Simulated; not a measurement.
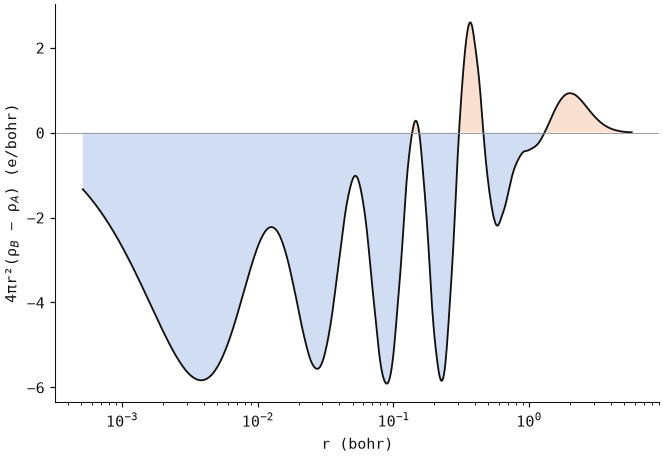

Two nuclei with the same 96 electrons, [Rn] 5f10 (5f5/2: 6, 5f7/2: 4), were computed: Z = 97.4 with 96 electrons; Z = 98.8 with 96 electrons. Level of theory: Dirac Kohn-Sham, PBE, spin-unpolarised, spherical densities, finite nucleus. Computed with the in-house radial solver.

The plot shows the radial density of run B less that of run A; on the logarithmic r axis, areas aren't charges.

Assign A and B and describe the change of the density.

A is Z = 98.8 with 96 electrons; B is Z = 97.4 with 96 electrons. B holds 1.7 electrons more than A where the difference is positive (most at r = 0.37 bohr) and 1.7 electrons fewer where it is negative (most at r = 0.090 bohr), with no net change. The larger nuclear charge draws every shell in.

Run times: two timed runs behind this needed 0.17 s of wall time each, on one thread (processor not recorded).
